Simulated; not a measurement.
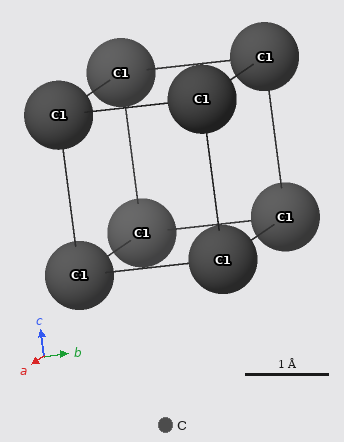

**Figure 1.** The starting structure (ball-and-stick view of the cell of the calculation, seen slightly off an axis; atoms are numbered from 1 in the order of the input).

Geometry relaxation, with input and output: C (part 1 of 2)

System: C (1 atom in the cell).
Method: DFT r2SCAN, scalar-relativistic, plane waves, PAW, no spin polarisation.

The structure was made by swapping elements on the sites of another compound; it need not be a known phase. It belongs to a series of runs on one base structure; here: alpha-mercury type (R-3m, No. 166). Figures and captions count atoms from 1; the log counts them from 0 in places.

**Input**
```yaml
crystal:
  lattice:
    - [1.3287816829, 0.7671724623, 1.7158945077]
    - [-1.3287816829, 0.7671724623, 1.7158945077]
    - [0.0, -1.5343449246, 1.7158945077]
  atoms:
    - { symbol: C, position: [0.0, 0.0, 0.0] }
basis:
  ecutwfc: 500
kpoints:
  mp_grid: { grid: [9, 9, 9] }
hamiltonian:
  xc: r2scan
scf:
  occupations: { method: gaussian, width: 0.1 }
  lower_state_search: "off"
output:
  forces: true
  stress: true
  eigenvalues: true
relax:
  adjacent_minimum: "off"
  f_tol: 0.04
  max_steps: 70
  cell: { stress_tol: 0.4 }
```

**What the program printed**
```
Engine: dft, x86_64-unknown-linux-gnu
Pseudopotentials: kind: paw
Pseudopotential: C, paw, valence charge 4, recommended cutoff 500 eV (meta_gga), C.paw
Functional definition: r2SCAN
  parameter k0 = 0.174
  parameter k1 = 0.065
  parameter a1 = 4.9479
  exchange = r2scan_x(k0 = k0, k1 = k1, a1 = a1)
  correlation = r2scan_c
Crystal: 1 atoms, lattice volume = 10.495 Å³
Basis set: ecut = 500 eV, 265 PW (Γ), exchange–correlation on 72×72×72 points (64 copies of the dense FFT grid, shifted against one another)
Bands: 6, of which v1, the nominal top of the filled ones, is band 2 counted from 1 (1 counted from 0)
Symmetry: 12 space group operations
Space group: R-3m (ITA 166), of the structure as read, at distance tolerance 2.2e-5 Å
k-points: 85 of 729
Non-local potential: C, projectors of the file, l = 0: 2, l = 1: 2, l = 2: 1
PAW form: soft (Blöchl's): semilocal exchange-correlation on the pseudo side does not see the compensation charge
PAW frozen core: C, regenerated for the run's functional (the file was generated under x = pbe(κ = 0.804, μ = 0.2195149727645171), c = pbe(β = 0.06672455060314922))
PAW one-centre angular grid: C, 302 points (default); XC on 239 of its mesh's 2573 points in the sphere
Initial density: superposition of atomic densities (neutral atoms: chi_scale 0, normalization atom), corrected by the library's trained network
Initial wavefunctions: pseudopotential atomic-orbital guess
Functional: x = r2scan, c = r2scan; τ floored in thin density (d = 2e-4 eV/Å³)
SCF iter   1: F=-246.594611 eV  HF=-246.591542 eV  |F-HF|=3.07e-3  |Δ(HF+E_count)|=         —  Δρ=6.97e-3  dr2=1.92e-3  dr2_τ=5.02e-3  ethr=1.77e-3  ⟨swp⟩=5.2  Hψ=4016  notcnv=0
preconditioner: auto → none  [insulator: Δε(μ)=0.178 eV  Ē_g=17.908 eV  σ=0.100 eV  W_gap=0.52  n_scr=0 (ndim 8)  ℏωp=22.9 eV  f_vac=0.000  D(μ)=0.81/eV (n_scr^D=14)  ε∞_Penn≈2.6]
SCF iter   2: F=-246.594708 eV  HF=-246.594641 eV  |F-HF|=6.68e-5  |Δ(HF+E_count)|=   3.10e-3  Δρ=3.20e-3  dr2=3.67e-4  dr2_τ=1.49e-5  ethr=4.80e-5  ⟨swp⟩=2.9  Hψ=1488  notcnv=0  defer=12
SCF iter   3: F=-246.594750 eV  HF=-246.594745 eV  |F-HF|=5.01e-6  |Δ(HF+E_count)|=   1.04e-4  Δρ=3.44e-4  dr2=4.22e-6  dr2_τ=6.53e-7  ethr=9.18e-6  ⟨swp⟩=2.0  Hψ=652  notcnv=0  defer=12
iter 4 did not close the SCF: its close was put off for the readings that it lacked (scf_convergence_deferred on its scf_iter line)
SCF iter   4: F=-246.594750 eV  HF=-246.594750 eV  |F-HF|=1.17e-7  |Δ(HF+E_count)|=   5.36e-6  Δρ=4.18e-5  dr2=7.33e-8  dr2_τ=4.70e-9  ethr=1.06e-7  ⟨swp⟩=2.3  Hψ=653  notcnv=0  defer=12
iter 5 did not close the SCF: its close was put off for the readings that it lacked (scf_convergence_deferred on its scf_iter line)
SCF iter   5: F=-246.594750 eV  HF=-246.594750 eV  |F-HF|=4.47e-10  |Δ(HF+E_count)|=   1.28e-7  Δρ=1.84e-6  dr2=1.74e-10  dr2_τ=1.94e-11  ethr=1.83e-9  ⟨swp⟩=2.0  Hψ=655  notcnv=0  defer=12
SCF iter   6: F=-246.594750 eV  HF=-246.594750 eV  |F-HF|=3.55e-12  |Δ(HF+E_count)|=  5.24e-10  Δρ=1.77e-7  dr2=1.58e-12  dr2_τ=3.12e-13  ethr=4.34e-12  ⟨swp⟩=1.6  Hψ=1634  notcnv=0
SCF 1 converged in 6 iterations: F = -246.594750 eV  dr2 = 1.58e-12
  greatest PAW one-centre occupation: 0.773 electrons in one spin orbital (limit 2), on the C atom at site 0 (counted from 0), in its partial waves of l = 0
relax step   1: F+E_penalty+E_count = -246.59475033 eV  Δ(F+E_penalty+E_count) = +0.000e0 eV  max|allowed force component| = 0.000e0 eV/Å  Δτ_max = 0.0000 Å  P = -30.181 GPa  Ω = 10.495 Å³  (6 SCF iters, dr2 threshold 1.00e-7 eV, accepted)
Crystal: 1 atoms, lattice volume = 9.584 Å³
Basis set: ecut = 500 eV, 245 PW (Γ), exchange–correlation on 72×72×72 points (64 copies of the dense FFT grid, shifted against one another)
Initial density: handed on by an earlier stage of this run
Initial wavefunctions: those handed on with the density
iter 1 solved again at ethr=9.14e-6 eV; its pass at ethr=3.10e-3 eV (dr2=3.66e-4 eV) is discarded
SCF iter   1: F=-246.811338 eV  HF=-246.793675 eV  |F-HF|=1.77e-2  |Δ(HF+E_count)|=         —  Δρ=3.54e-3  dr2=3.80e-4  dr2_τ=6.00e-3  ethr=9.14e-6  ⟨swp⟩=1.3  Hψ=5491  notcnv=0
preconditioner: auto → none  [metal: Δε(μ)=0.066 eV  Ē_g=18.887 eV  σ=0.100 eV  W_gap=0.36  n_scr=0 (ndim 8)  ℏωp=24.0 eV  f_vac=0.000  D(μ)=0.66/eV (n_scr^D=6)]
SCF iter   2: F=-246.812707 eV  HF=-246.812435 eV  |F-HF|=2.72e-4  |Δ(HF+E_count)|=   1.88e-2  Δρ=2.28e-3  dr2=2.88e-4  dr2_τ=1.02e-5  ethr=9.14e-6  ⟨swp⟩=2.0  Hψ=1020  notcnv=0
SCF iter   3: F=-246.812746 eV  HF=-246.812736 eV  |F-HF|=1.07e-5  |Δ(HF+E_count)|=   3.01e-4  Δρ=5.80e-4  dr2=9.86e-6  dr2_τ=1.26e-6  ethr=7.20e-6  ⟨swp⟩=2.4  Hψ=664  notcnv=0
SCF iter   4: F=-246.812747 eV  HF=-246.812746 eV  |F-HF|=1.32e-6  |Δ(HF+E_count)|=   1.04e-5  Δρ=2.38e-4  dr2=4.48e-6  dr2_τ=1.21e-7  ethr=2.46e-7  ⟨swp⟩=2.0  Hψ=670  notcnv=0
SCF iter   5: F=-246.812748 eV  HF=-246.812748 eV  |F-HF|=3.23e-7  |Δ(HF+E_count)|=   1.39e-6  Δρ=8.74e-5  dr2=5.92e-7  dr2_τ=1.91e-8  ethr=1.12e-7  ⟨swp⟩=1.7  Hψ=614  notcnv=0
SCF iter   6: F=-246.812748 eV  HF=-246.812748 eV  |F-HF|=4.97e-8  |Δ(HF+E_count)|=   3.36e-7  Δρ=3.19e-5  dr2=7.86e-8  dr2_τ=2.48e-9  ethr=2.50e-9  ⟨swp⟩=2.0  Hψ=1634  notcnv=0
the search or the solves at the SCF's close seem to have found levels that the self-consistency loop had missed (the run counts 1). By its estimate they hold under 1e-12 electrons; where the run keeps them, the occupations were computed again with them
SCF 2 converged in 6 iterations: F = -246.812748 eV  dr2 = 7.86e-8
  greatest PAW one-centre occupation: 0.763 electrons in one spin orbital (limit 2), on the C atom at site 0 (counted from 0), in its partial waves of l = 0
relax step   2: F+E_penalty+E_count = -246.81274794 eV  Δ(F+E_penalty+E_count) = -2.180e-1 eV  max|allowed force component| = 0.000e0 eV/Å  Δτ_max = 0.0000 Å  P = -30.015 GPa  Ω = 9.584 Å³  energy of the carried Pulay correction = +9.562e-5 eV  (6 SCF iters, dr2 threshold 1.00e-7 eV, accepted)
Crystal: 1 atoms, lattice volume = 8.950 Å³
Basis set: ecut = 500 eV, 215 PW (Γ), exchange–correlation on 72×72×72 points (64 copies of the dense FFT grid, shifted against one another)
iter 1 solved again at ethr=1.84e-5 eV; its pass at ethr=3.10e-3 eV (dr2=7.36e-4 eV) is discarded
SCF iter   1: F=-247.038495 eV  HF=-247.027946 eV  |F-HF|=1.05e-2  |Δ(HF+E_count)|=         —  Δρ=3.99e-3  dr2=8.08e-4  dr2_τ=4.83e-3  ethr=1.84e-5  ⟨swp⟩=1.1  Hψ=5494  notcnv=0
preconditioner: auto → none  [metal: Δε(μ)=0.035 eV  Ē_g=19.693 eV  σ=0.100 eV  W_gap=0.19  n_scr=0 (ndim 8)  ℏωp=24.8 eV  f_vac=0.000  D(μ)=0.72/eV (n_scr^D=6)]
SCF iter   2: F=-247.039245 eV  HF=-247.038979 eV  |F-HF|=2.67e-4  |Δ(HF+E_count)|=   1.10e-2  Δρ=2.64e-3  dr2=4.10e-4  dr2_τ=8.75e-6  ethr=1.84e-5  ⟨swp⟩=2.0  Hψ=1020  notcnv=0
SCF iter   3: F=-247.039274 eV  HF=-247.039246 eV  |F-HF|=2.80e-5  |Δ(HF+E_count)|=   2.67e-4  Δρ=1.31e-3  dr2=1.28e-4  dr2_τ=5.94e-6  ethr=1.03e-5  ⟨swp⟩=2.0  Hψ=681  notcnv=0
SCF iter   4: F=-247.039283 eV  HF=-247.039281 eV  |F-HF|=2.64e-6  |Δ(HF+E_count)|=   3.51e-5  Δρ=4.86e-4  dr2=1.71e-5  dr2_τ=2.78e-7  ethr=3.21e-6  ⟨swp⟩=1.7  Hψ=613  notcnv=0
SCF iter   5: F=-247.039285 eV  HF=-247.039285 eV  |F-HF|=6.85e-8  |Δ(HF+E_count)|=   3.93e-6  Δρ=7.96e-5  dr2=4.42e-7  dr2_τ=7.11e-9  ethr=4.28e-7  ⟨swp⟩=2.0  Hψ=673  notcnv=0
SCF iter   6: F=-247.039285 eV  HF=-247.039285 eV  |F-HF|=2.65e-9  |Δ(HF+E_count)|=   9.73e-8  Δρ=1.13e-5  dr2=8.84e-9  dr2_τ=2.10e-10  ethr=2.50e-9  ⟨swp⟩=4.8  Hψ=2651  notcnv=0
SCF 3 converged in 6 iterations: F = -247.039285 eV  dr2 = 8.84e-9
  greatest PAW one-centre occupation: 0.748 electrons in one spin orbital (limit 2), on the C atom at site 0 (counted from 0), in its partial waves of l = 0
relax step   3: F+E_penalty+E_count = -247.03928472 eV  Δ(F+E_penalty+E_count) = -2.265e-1 eV  max|allowed force component| = 0.000e0 eV/Å  Δτ_max = 0.0000 Å  P = -31.753 GPa  Ω = 8.950 Å³  energy of the carried Pulay correction = +1.694e-4 eV  (6 SCF iters, dr2 threshold 1.00e-7 eV, accepted)
Crystal: 1 atoms, lattice volume = 8.410 Å³
Basis set: ecut = 500 eV, 203 PW (Γ), exchange–correlation on 72×72×72 points (64 copies of the dense FFT grid, shifted against one another)
iter 1 solved again at ethr=1.47e-5 eV; its pass at ethr=3.10e-3 eV (dr2=5.90e-4 eV) is discarded
SCF iter   1: F=-247.323858 eV  HF=-247.315766 eV  |F-HF|=8.09e-3  |Δ(HF+E_count)|=         —  Δρ=4.35e-3  dr2=6.36e-4  dr2_τ=5.06e-3  ethr=1.47e-5  ⟨swp⟩=1.1  Hψ=5515  notcnv=0
preconditioner: auto → none  [insulator: Δε(μ)=0.105 eV  Ē_g=20.519 eV  σ=0.100 eV  W_gap=0.53  n_scr=0 (ndim 8)  ℏωp=25.6 eV  f_vac=0.000  D(μ)=0.48/eV (n_scr^D=6)  ε∞_Penn≈2.6]
SCF iter   2: F=-247.324406 eV  HF=-247.324158 eV  |F-HF|=2.48e-4  |Δ(HF+E_count)|=   8.39e-3  Δρ=2.68e-3  dr2=2.97e-4  dr2_τ=1.04e-5  ethr=1.47e-5  ⟨swp⟩=2.0  Hψ=1019  notcnv=0
SCF iter   3: F=-247.324431 eV  HF=-247.324419 eV  |F-HF|=1.25e-5  |Δ(HF+E_count)|=   2.61e-4  Δρ=8.72e-4  dr2=5.22e-5  dr2_τ=2.98e-6  ethr=7.43e-6  ⟨swp⟩=2.0  Hψ=673  notcnv=0
SCF iter   4: F=-247.324435 eV  HF=-247.324434 eV  |F-HF|=1.22e-6  |Δ(HF+E_count)|=   1.54e-5  Δρ=3.11e-4  dr2=6.36e-6  dr2_τ=1.42e-7  ethr=1.30e-6  ⟨swp⟩=1.8  Hψ=638  notcnv=0
SCF iter   5: F=-247.324436 eV  HF=-247.324436 eV  |F-HF|=2.19e-8  |Δ(HF+E_count)|=   1.70e-6  Δρ=4.21e-5  dr2=1.09e-7  dr2_τ=2.42e-9  ethr=1.59e-7  ⟨swp⟩=2.0  Hψ=674  notcnv=0
SCF iter   6: F=-247.324436 eV  HF=-247.324436 eV  |F-HF|=6.34e-10  |Δ(HF+E_count)|=   2.91e-8  Δρ=4.77e-6  dr2=1.36e-9  dr2_τ=4.39e-11  ethr=2.50e-9  ⟨swp⟩=4.2  Hψ=2520  notcnv=0
SCF 4 converged in 6 iterations: F = -247.324436 eV  dr2 = 1.36e-9
  greatest PAW one-centre occupation: 0.728 electrons in one spin orbital (limit 2), on the C atom at site 0 (counted from 0), in its partial waves of l = 0
relax step   4: F+E_penalty+E_count = -247.32443600 eV  Δ(F+E_penalty+E_count) = -2.852e-1 eV  max|allowed force component| = 0.000e0 eV/Å  Δτ_max = 0.0000 Å  P = -36.420 GPa  Ω = 8.410 Å³  energy of the carried Pulay correction = +2.368e-4 eV  (6 SCF iters, dr2 threshold 1.00e-7 eV, accepted)
Crystal: 1 atoms, lattice volume = 7.911 Å³
iter 1 solved again at ethr=2.31e-5 eV; its pass at ethr=3.10e-3 eV (dr2=9.26e-4 eV) is discarded
SCF iter   1: F=-247.657967 eV  HF=-247.650069 eV  |F-HF|=7.90e-3  |Δ(HF+E_count)|=         —  Δρ=4.90e-3  dr2=1.00e-3  dr2_τ=5.75e-3  ethr=2.31e-5  ⟨swp⟩=1.0  Hψ=5544  notcnv=0
preconditioner: auto → none  [metal: Δε(μ)=0.031 eV  Ē_g=21.395 eV  σ=0.100 eV  W_gap=0.17  n_scr=0 (ndim 8)  ℏωp=26.4 eV  f_vac=0.000  D(μ)=0.97/eV (n_scr^D=14)]
SCF iter   2: F=-247.658465 eV  HF=-247.658253 eV  |F-HF|=2.12e-4  |Δ(HF+E_count)|=   8.18e-3  Δρ=2.95e-3  dr2=3.81e-4  dr2_τ=1.03e-5  ethr=2.31e-5  ⟨swp⟩=2.0  Hψ=1019  notcnv=0
SCF iter   3: F=-247.658496 eV  HF=-247.658488 eV  |F-HF|=7.78e-6  |Δ(HF+E_count)|=   2.35e-4  Δρ=7.17e-4  dr2=3.25e-5  dr2_τ=1.40e-6  ethr=9.51e-6  ⟨swp⟩=2.0  Hψ=677  notcnv=0
SCF iter   4: F=-247.658498 eV  HF=-247.658498 eV  |F-HF|=5.46e-7  |Δ(HF+E_count)|=   9.89e-6  Δρ=1.96e-4  dr2=2.08e-6  dr2_τ=4.93e-8  ethr=8.12e-7  ⟨swp⟩=1.9  Hψ=666  notcnv=0
SCF iter   5: F=-247.658498 eV  HF=-247.658498 eV  |F-HF|=1.75e-8  |Δ(HF+E_count)|=   6.94e-7  Δρ=3.28e-5  dr2=5.98e-8  dr2_τ=1.63e-9  ethr=2.50e-9  ⟨swp⟩=2.4  Hψ=1800  notcnv=0
SCF 5 converged in 5 iterations: F = -247.658498 eV  dr2 = 5.98e-8
  greatest PAW one-centre occupation: 0.710 electrons in one spin orbital (limit 2), on the C atom at site 0 (counted from 0), in its partial waves of l = 0
relax step   5: F+E_penalty+E_count = -247.65849843 eV  Δ(F+E_penalty+E_count) = -3.341e-1 eV  max|allowed force component| = 0.000e0 eV/Å  Δτ_max = 0.0000 Å  P = -40.557 GPa  Ω = 7.911 Å³  energy of the carried Pulay correction = +3.027e-4 eV  (5 SCF iters, dr2 threshold 1.00e-7 eV, accepted)
Crystal: 1 atoms, lattice volume = 7.420 Å³
Basis set: ecut = 500 eV, 197 PW (Γ), exchange–correlation on 72×72×72 points (64 copies of the dense FFT grid, shifted against one another)
iter 1 solved again at ethr=3.71e-5 eV; its pass at ethr=3.10e-3 eV (dr2=1.48e-3 eV) is discarded
SCF iter   1: F=-248.012361 eV  HF=-248.003937 eV  |F-HF|=8.42e-3  |Δ(HF+E_count)|=         —  Δρ=6.98e-3  dr2=1.54e-3  dr2_τ=6.91e-3  ethr=3.71e-5  ⟨swp⟩=1.0  Hψ=5582  notcnv=0
preconditioner: auto → none  [metal: Δε(μ)=0.049 eV  Ē_g=22.376 eV  σ=0.100 eV  W_gap=0.26  n_scr=0 (ndim 8)  ℏωp=27.3 eV  f_vac=0.000  D(μ)=0.47/eV (n_scr^D=6)]
SCF iter   2: F=-248.012900 eV  HF=-248.012653 eV  |F-HF|=2.47e-4  |Δ(HF+E_count)|=   8.72e-3  Δρ=3.98e-3  dr2=5.11e-4  dr2_τ=1.28e-5  ethr=3.71e-5  ⟨swp⟩=2.0  Hψ=1018  notcnv=0
SCF iter   3: F=-248.012940 eV  HF=-248.012935 eV  |F-HF|=5.09e-6  |Δ(HF+E_count)|=   2.82e-4  Δρ=5.97e-4  dr2=2.14e-5  dr2_τ=1.19e-6  ethr=1.28e-5  ⟨swp⟩=2.3  Hψ=674  notcnv=0
SCF iter   4: F=-248.012942 eV  HF=-248.012941 eV  |F-HF|=5.58e-7  |Δ(HF+E_count)|=   6.38e-6  Δρ=1.92e-4  dr2=1.75e-6  dr2_τ=5.21e-8  ethr=5.34e-7  ⟨swp⟩=1.9  Hψ=662  notcnv=0
SCF iter   5: F=-248.012942 eV  HF=-248.012942 eV  |F-HF|=1.35e-8  |Δ(HF+E_count)|=   6.83e-7  Δρ=2.51e-5  dr2=3.18e-8  dr2_τ=1.17e-9  ethr=2.50e-9  ⟨swp⟩=2.6  Hψ=2030  notcnv=0
SCF 6 converged in 5 iterations: F = -248.012942 eV  dr2 = 3.18e-8
  greatest PAW one-centre occupation: 0.695 electrons in one spin orbital (limit 2), on the C atom at site 0 (counted from 0), in its partial waves of l = 0
relax step   6: F+E_penalty+E_count = -248.01294191 eV  Δ(F+E_penalty+E_count) = -3.544e-1 eV  max|allowed force component| = 0.000e0 eV/Å  Δτ_max = 0.0000 Å  P = -42.742 GPa  Ω = 7.420 Å³  energy of the carried Pulay correction = +3.708e-4 eV  (5 SCF iters, dr2 threshold 1.00e-7 eV, accepted)
Crystal: 1 atoms, lattice volume = 6.907 Å³
Basis set: ecut = 500 eV, 185 PW (Γ), exchange–correlation on 72×72×72 points (64 copies of the dense FFT grid, shifted against one another)
iter 1 solved again at ethr=5.96e-5 eV; its pass at ethr=3.10e-3 eV (dr2=2.38e-3 eV) is discarded
```

Timing: the r2SCAN cell relaxation behind this took 6.9 s on one thread (processor not recorded). The program was a development build.
